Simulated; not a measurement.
Molecular dynamics of C6H8 (part 2 of 2)

C6H8, SMILES CC=C=C=CC; RKS PBE-d3bj/6-31G*. The geometry comes from this level: PBE0-D4/def2-TZVP.

Geometry of the input (Å):
```
C  0.6448  -2.9528  0.4124
C  1.1122  -1.5964  -0.0003
C  0.3660  -0.5152  0.0019
C  -0.3634  0.5170  0.0067
C  -1.1109  1.5973  0.0046
C  -0.6455  2.9524  -0.4145
H  -0.3993  -2.9354  0.7237
H  0.7513  -3.6659  -0.4116
H  1.2497  -3.3353  1.2409
H  2.1470  -1.5072  -0.3270
H  -2.1465  1.5075  0.3287
H  -1.2447  3.3256  -1.2514
H  0.4013  2.9368  -0.7168
H  -0.7620  3.6716  0.4027
```

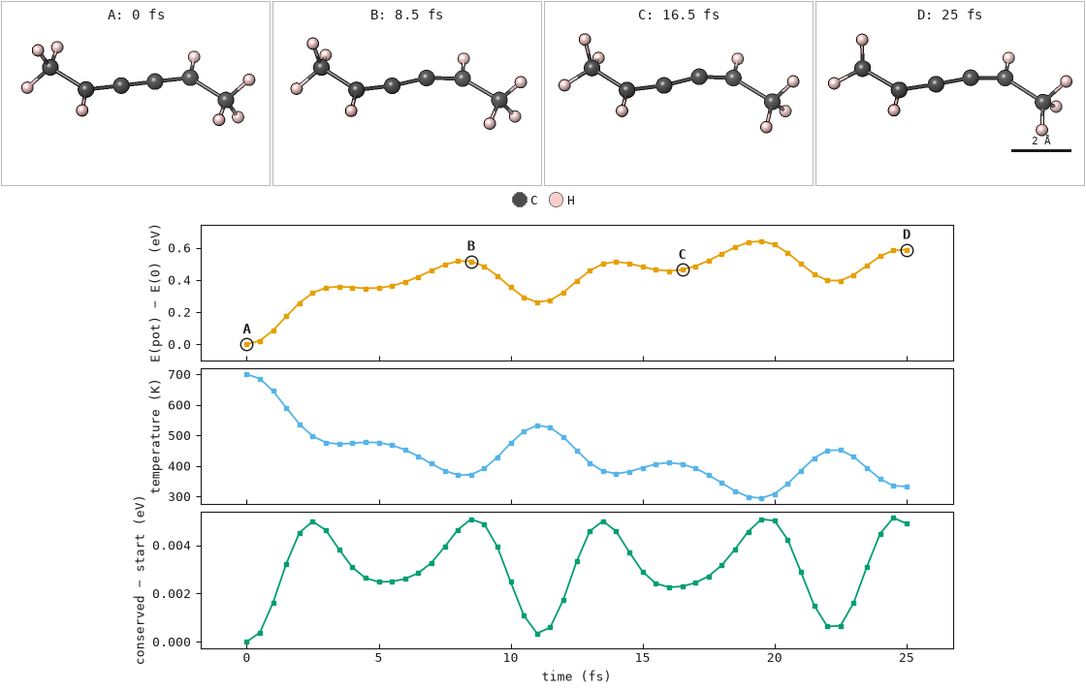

Fig. 1: Frames of the molecular dynamics (ball-and-stick, seen at a tilt) above the curves, on which the letters mark them. The trajectory kept here has 51 frames over 25 fs. The temperature starts at 700 K, ranges from 294 to 700 K and averages 379 K over the second half. The potential energy ends 0.588 eV above its first value. The conserved quantity stays within 0.0051 eV. After an unweighted best fit of the last frame on the first, the root-mean-square displacement is 0.40 Å, and H13 has moved furthest (0.72 Å).

```
Total energy: -6341.10596831 eV, -233.0313461795 hartree
Atom 0 at     0.666038    -3.074022     0.302762 Å, force     4.323663     0.289088     0.050489 eV/Å
Atom 1 at     1.104553    -1.606677     0.009553 Å, force    -1.096486     0.311629     0.724708 eV/Å
Atom 2 at     0.376368    -0.472766     0.223379 Å, force     0.356363    -1.144118    -0.985505 eV/Å
Atom 3 at    -0.401923     0.546250     0.133175 Å, force     0.590935    -0.101559     0.131665 eV/Å
Atom 4 at    -1.144744     1.639572    -0.024723 Å, force    -0.329555     0.624094    -0.002550 eV/Å
Atom 5 at    -0.647578     3.006106    -0.533938 Å, force     0.126482    -2.288665    -2.818330 eV/Å
Atom 6 at    -0.336618    -3.388863     0.227732 Å, force    -1.758981     0.116098     0.142839 eV/Å
Atom 7 at     1.253127    -3.652626    -0.484076 Å, force    -0.645265     0.194245     0.616081 eV/Å
Atom 8 at     1.174133    -3.434919     1.289969 Å, force    -1.011754     0.499670    -1.158421 eV/Å
Atom 9 at     2.156729    -1.524324    -0.363591 Å, force    -0.642725     0.083075     0.263658 eV/Å
Atom 10 at    -2.198027     1.595682     0.290261 Å, force    -0.024586    -0.034474    -0.078709 eV/Å
Atom 11 at    -1.417736     3.678152    -0.925032 Å, force    -0.442269    -0.027305     0.312301 eV/Å
Atom 12 at     0.048247     2.827883    -1.440966 Å, force    -0.649996     0.210404     1.199158 eV/Å
Atom 13 at    -0.081020     3.465493     0.209739 Å, force     1.204175     1.267818     1.602618 eV/Å
Dipole moment:     0.032962    -0.021496    -0.048439 e Å
```

## Trajectory as extended XYZ (Å, eV, eV/Å), 7 of the 51 frames kept, from step=0 to step=50
```
14
Properties=species:S:1:pos:R:3:forces:R:3 step=0 time_fs=0.0 energy=-6341.69390 temperature=700.0
C     0.6448   -2.9528    0.4124    0.0434   0.0205  -0.0145
C     1.1122   -1.5964   -0.0003    0.3215  -0.4543  -0.0055
C     0.3660   -0.5152    0.0019   -0.0155   0.0245   0.0001
C    -0.3634    0.5170    0.0067    0.0153  -0.0240   0.0009
C    -1.1109    1.5973    0.0046   -0.3229   0.4527   0.0009
C    -0.6455    2.9524   -0.4145   -0.0418  -0.0198   0.0190
H    -0.3993   -2.9354    0.7237   -0.3594  -0.0047   0.1090
H     0.7513   -3.6659   -0.4116    0.0340  -0.2764  -0.2678
H     1.2497   -3.3353    1.2409    0.2007  -0.1658   0.2864
H     2.1470   -1.5072   -0.3270    0.3911  -0.0308  -0.1087
H    -2.1465    1.5075    0.3287   -0.3908   0.0309   0.1100
H    -1.2447    3.3256   -1.2514   -0.1990   0.1626  -0.2887
H     0.4013    2.9368   -0.7168    0.3603   0.0055  -0.1069
H    -0.7620    3.6716    0.4027   -0.0370   0.2791   0.2660
14
Properties=species:S:1:pos:R:3:forces:R:3 step=8 time_fs=4.0 energy=-6341.34052 temperature=474.3
C     0.6723   -2.9738    0.3795    0.3160  -2.3761   0.9776
C     1.0889   -1.6248    0.0108    1.4916   1.8172  -0.9318
C     0.3897   -0.4805    0.0606   -0.4378  -0.9076  -0.2657
C    -0.3830    0.5362    0.0027    1.1582  -1.6860   0.4958
C    -1.1246    1.6024    0.0064   -0.9534   1.4120  -0.2859
C    -0.6433    2.9591   -0.4258    1.2076  -0.6273  -1.7700
H    -0.3872   -2.9422    0.5926   -0.7096  -0.1423   0.5591
H     0.7564   -3.8136   -0.3960    0.3613   1.1565   0.3896
H     1.2456   -3.3963    1.3132   -0.8515   0.7185  -1.2808
H     2.1296   -1.4657   -0.3682   -0.3223  -0.3718   0.2527
H    -2.1828    1.5478    0.3136    0.1025  -0.0506   0.0352
H    -1.2775    3.3356   -1.2512   -0.3147   0.3135   0.3989
H     0.3936    2.9302   -0.9328   -1.0641  -0.1122   1.0874
H    -0.6424    3.6082    0.4373    0.0162   0.8562   0.3379
14
Properties=species:S:1:pos:R:3:forces:R:3 step=17 time_fs=8.5 energy=-6341.17758 temperature=371.1
C     0.7001   -3.0247    0.3548   -3.8710   1.2322   0.0497
C     1.0821   -1.6316    0.0110    0.4921   1.6997  -0.4637
C     0.4102   -0.4559    0.1224   -0.4350  -1.6984  -0.6140
C    -0.3903    0.5364    0.0057    0.1697  -0.2624   0.8247
C    -1.1517    1.6265    0.0043    0.3311   0.0519  -0.3926
C    -0.6289    2.9608   -0.4575   -1.7832   1.1425   1.4114
H    -0.4484   -2.9787    0.5330    1.4426  -0.3508   0.0198
H     0.8261   -3.8211   -0.3534    0.5296  -0.2785  -1.2082
H     1.1367   -3.3710    1.2464    0.9037  -0.4726   1.7799
H     2.0848   -1.4777   -0.3821    0.6147  -0.1737  -0.0914
H    -2.2105    1.5841    0.3044    0.1322  -0.0874   0.0444
H    -1.3627    3.3998   -1.1821    0.1036   0.1919   0.6285
H     0.2677    2.9016   -1.0223    1.4905  -0.2236  -0.2712
H    -0.5142    3.6517    0.4886   -0.1205  -0.7707  -1.7172
14
Properties=species:S:1:pos:R:3:forces:R:3 step=25 time_fs=12.5 energy=-6341.30188 temperature=451.3
C     0.6855   -3.0624    0.3380    1.7055   0.6690   0.6067
C     1.0854   -1.6157    0.0041    0.8050  -0.1056  -0.0724
C     0.4219   -0.4550    0.1692   -0.9386  -0.7270  -0.9616
C    -0.3934    0.5315    0.0194   -0.4598   0.8217   0.9413
C    -1.1722    1.6494   -0.0027    1.6396  -1.3478  -0.2117
C    -0.6318    2.9731   -0.4758   -0.3001  -1.0843  -1.6561
H    -0.3500   -3.0635    0.4933   -2.1485  -0.3029   0.1449
H     0.9647   -3.8167   -0.4467   -0.0105   0.6451   0.4347
H     1.1229   -3.3790    1.3426   -0.0543   0.1732  -0.9796
H     2.1118   -1.5201   -0.3971   -0.0508   0.0102   0.1145
H    -2.2174    1.6026    0.3037   -0.2041  -0.0983   0.0955
H    -1.4290    3.4898   -1.0342    0.1480   0.1123  -0.3696
H     0.2955    2.8472   -1.0955   -0.6478   0.1246   0.2917
H    -0.4083    3.6139    0.3287    0.5162   1.1098   1.6217
14
Properties=species:S:1:pos:R:3:forces:R:3 step=33 time_fs=16.5 energy=-6341.23027 temperature=406.0
C     0.6801   -3.0889    0.3280   -0.1378   1.1815   0.4699
C     1.0979   -1.6003   -0.0035    0.2461  -1.2405   0.4345
C     0.4215   -0.4632    0.2037   -1.3718   0.4736  -1.2507
C    -0.4009    0.5353    0.0451    0.1597   0.2738   0.9032
C    -1.1743    1.6568   -0.0120    0.8415  -1.2150   0.2648
C    -0.6403    2.9783   -0.5060    0.4961   0.7088   0.7166
H    -0.4455   -3.1925    0.4593    1.0478   0.0542  -0.4460
H     1.1024   -3.7393   -0.4982   -0.5314   0.3291   0.8612
H     1.1197   -3.3763    1.3427   -0.1571   0.0802  -1.0846
H     2.1386   -1.5597   -0.3976   -0.3612   0.2231   0.1798
H    -2.2379    1.6073    0.3123    0.4669  -0.0331  -0.1609
H    -1.4672    3.5918   -0.9290    0.4754  -0.3042  -0.5394
H     0.2644    2.8085   -1.1454   -0.8230   0.3048  -0.1129
H    -0.2488    3.6697    0.3142   -0.3511  -0.8360  -0.2354
14
Properties=species:S:1:pos:R:3:forces:R:3 step=42 time_fs=21.0 energy=-6341.19318 temperature=384.5
C     0.6724   -3.0972    0.3196   -0.6849   2.6025  -1.0003
C     1.1121   -1.5995   -0.0044   -1.7970  -0.5440   1.2081
C     0.4019   -0.4675    0.2235   -0.5539  -0.1004  -1.3312
C    -0.4066    0.5433    0.0875    0.7879  -0.3967   0.5751
C    -1.1627    1.6484   -0.0193    0.6516  -0.0037   0.0541
C    -0.6458    2.9917   -0.5296    0.2714   0.3965   1.8285
H    -0.4277   -3.3236    0.3562    0.7416   0.4358  -0.2038
H     1.1890   -3.6263   -0.4539    0.1133  -1.0748  -0.8064
H     1.1199   -3.3787    1.2347    0.6239  -0.5203   1.5788
H     2.1315   -1.5647   -0.3757    0.3994   0.2991  -0.1233
H    -2.2036    1.6050    0.3012   -0.2959  -0.0498   0.0369
H    -1.4377    3.6570   -0.9033   -0.0917  -0.2238  -0.2973
H     0.1296    2.8089   -1.2511    0.4889   0.0633  -0.8805
H    -0.1239    3.6201    0.2897   -0.6545  -0.8837  -0.6386
14
Properties=species:S:1:pos:R:3:forces:R:3 step=50 time_fs=25.0 energy=-6341.10594 temperature=332.4
C     0.6660   -3.0740    0.3028    4.3237   0.2891   0.0505
C     1.1046   -1.6067    0.0096   -1.0965   0.3116   0.7247
C     0.3764   -0.4728    0.2234    0.3564  -1.1441  -0.9855
C    -0.4019    0.5463    0.1332    0.5909  -0.1016   0.1317
C    -1.1447    1.6396   -0.0247   -0.3296   0.6241  -0.0026
C    -0.6476    3.0061   -0.5339    0.1265  -2.2887  -2.8183
H    -0.3366   -3.3889    0.2277   -1.7590   0.1161   0.1428
H     1.2531   -3.6526   -0.4841   -0.6453   0.1942   0.6161
H     1.1741   -3.4349    1.2900   -1.0118   0.4997  -1.1584
H     2.1567   -1.5243   -0.3636   -0.6427   0.0831   0.2637
H    -2.1980    1.5957    0.2903   -0.0246  -0.0345  -0.0787
H    -1.4177    3.6782   -0.9250   -0.4423  -0.0273   0.3123
H     0.0482    2.8279   -1.4410   -0.6500   0.2104   1.1992
H    -0.0810    3.4655    0.2097    1.2042   1.2678   1.6026
```

## Summary

| quantity | value |
| --- | --- |
| outcome | finished |
| mean temperature over the second half | 379 K |
| trajectory | 50 steps, 25 fs |
| ensemble | nvt_nose_hoover |
| temperature in the input | 700 K |
| time step | 0.5 fs |
| potential energy (last step) | −6341.1060 eV |
| mean-field energy (last step) | −6340.8502 eV |
| dispersion energy (last step) | −0.2558 eV |
| SCF solution under orbital rotations (last step) | stable |
| largest force (length of the vector) (last step) | 4.334 eV/Å |
| dipole moment (last step) | 0.30 D |
| hardware | 4 threads of Arm Neoverse V1, 23 GiB of memory available, shared host |
| wall time | 57 s (CPU time 3.5 min) |
| peak memory | 0.62 GiB |

## Notes

So short a trajectory is not equilibrated. The mean temperature stays far from the 700 K of the thermostat over the second half: the run isn't equilibrated.
